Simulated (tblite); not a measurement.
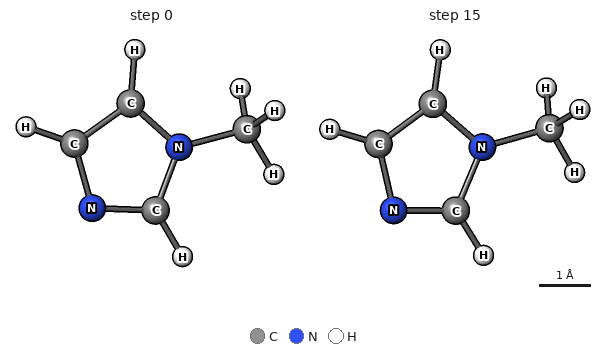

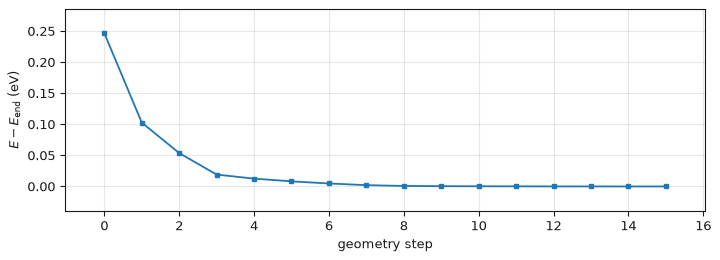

First and last geometry of a relaxation of C4H6N2, with the history of the run. A ball-and-stick model, seen at a tilt.

These are results of tblite 0.8.0, GFN2-xTB geometry optimisation, gas phase, not measurements. 

Q: What do the curves and the structures tell?

A: It converged. Over 15 geometry steps the energy falls by 0.246 eV. An H atom moves most after the best rigid fit: 0.062 Å. Largest moves by element: H 0.062 Å, C 0.058 Å, N 0.055 Å. Among the contacts that change: C–C 1.394 → 1.365 Å, C–N 1.332 → 1.304 Å, C–H 1.117 → 1.089 Å, C–N 1.326 → 1.353 Å. Among the angles between lasting bonds that change: N–C–H 125.8° → 121.0°, N–C–H 105.9° → 110.6°, C–C–H 127.4° → 132.0°. Cost: 0.06 s on 1 thread of Arm Neoverse V1, with other jobs on the host.

| step | E − E(0), eV |
| --- | --- |
| 0 | 0.0000 |
| 1 | -0.1437 |
| 2 | -0.1928 |
| 3 | -0.2274 |
| 4 | -0.2339 |
| 5 | -0.2382 |
| 6 | -0.2417 |
| 7 | -0.2444 |
| 8 | -0.2457 |
| 9 | -0.2460 |
| 10 | -0.2462 |
| 11 | -0.2463 |
| 12 | -0.2464 |
| 13 | -0.2465 |
| 14 | -0.2465 |
| 15 | -0.2465 |
